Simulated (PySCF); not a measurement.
# C₆H₈FO (doublet): what the fields show

| atom | x (Å) | y (Å) | z (Å) |
| --- | --- | --- | --- |
| C | 2.3925 | -0.2961 | 0.6776 |
| C | 1.1007 | -0.1594 | 0.2556 |
| C | 0.1586 | -1.1640 | 0.1261 |
| C | -1.1484 | -0.6488 | -0.3691 |
| O | -2.2302 | -1.2300 | 0.3153 |
| C | -1.0148 | 0.8778 | -0.1663 |
| F | -1.6646 | 1.5704 | -1.1674 |
| C | 0.4884 | 1.1583 | -0.1627 |
| H | 2.7801 | -1.2572 | 0.9610 |
| H | 3.0517 | 0.5496 | 0.7454 |
| H | 0.3060 | -2.2015 | 0.3556 |
| H | -1.2448 | -0.8430 | -1.4549 |
| H | -3.0545 | -0.9121 | -0.0694 |
| H | -1.4949 | 1.1713 | 0.7743 |
| H | 0.8047 | 1.4145 | -1.1768 |
| H | 0.7617 | 1.9791 | 0.4985 |

Geometry: GFN2-xTB.

The calculation used UKS B3LYP, pcH-1 on C F H O, non-relativistic, mean-field spin-orbit, GIAO (PySCF 2.14.0, density-fitted response routines).

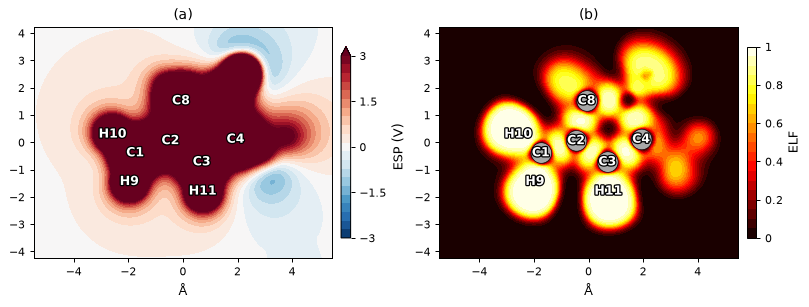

Figure 1. (a) molecular electrostatic potential; (b) ELF on the plane of atoms C1, C2 and C3. Grey discs cover the atomic cores in the ELF map.

### What do the fields say about this system?

The section cuts through C and H sites. C–C (1.37 Å): the ELF peaks at about 0.95 between the atoms, as expected for a covalent bond. C–C (1.49 Å): the ELF peaks at about 0.95 between the atoms, as expected for localised, covalent bonding. C–H (1.07 Å): the ELF climbs to about 1 towards the hydrogen, as it does in any bond to H: a covalent bond by its length. The ELF also peaks beside F7, away from the bonds: non-bonding electrons, paired or unpaired. In this plane, outside the dense part of the molecule, the potential is most negative (−1.3 V) near O5, which lies off the plane.

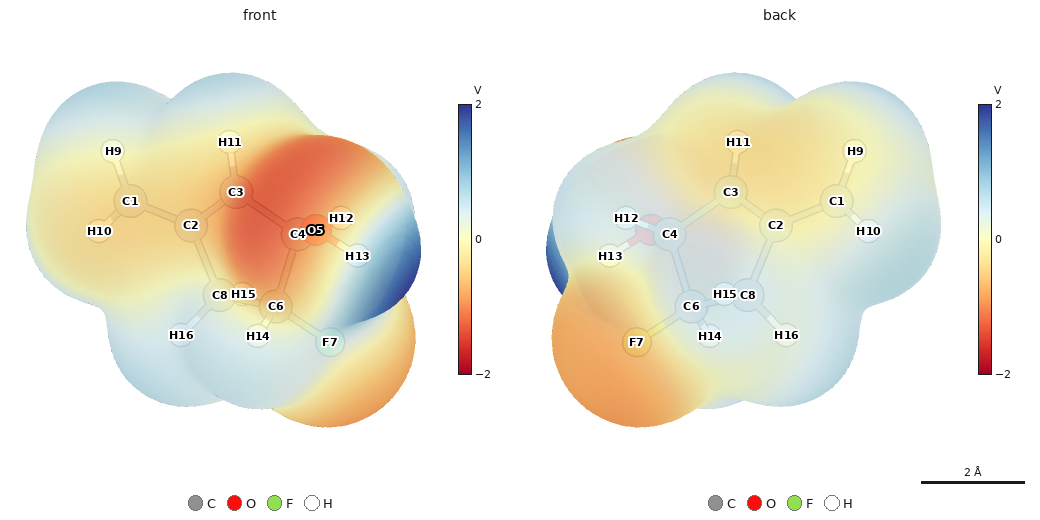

Figure 2. The molecular electrostatic potential painted on the density surface at 0.001 e/bohr³, seen from the front and from behind; the colour scale runs from red (negative) to blue (positive).

### Describe the electrostatic potential map.

The most negative region (about −1.3 V, or −30 kcal/mol for a unit charge) lies over O5, the most positive (about +1.8 V, or +42 kcal/mol for a unit charge) over H13. O5 is a likely acceptor of a hydrogen bond.

Time and hardware: the PySCF run behind this (16 atoms in its input) needed 83 s of wall time on one thread of Arm Neoverse V1, with a peak memory of 0.97 GiB. The host was shared with other jobs.
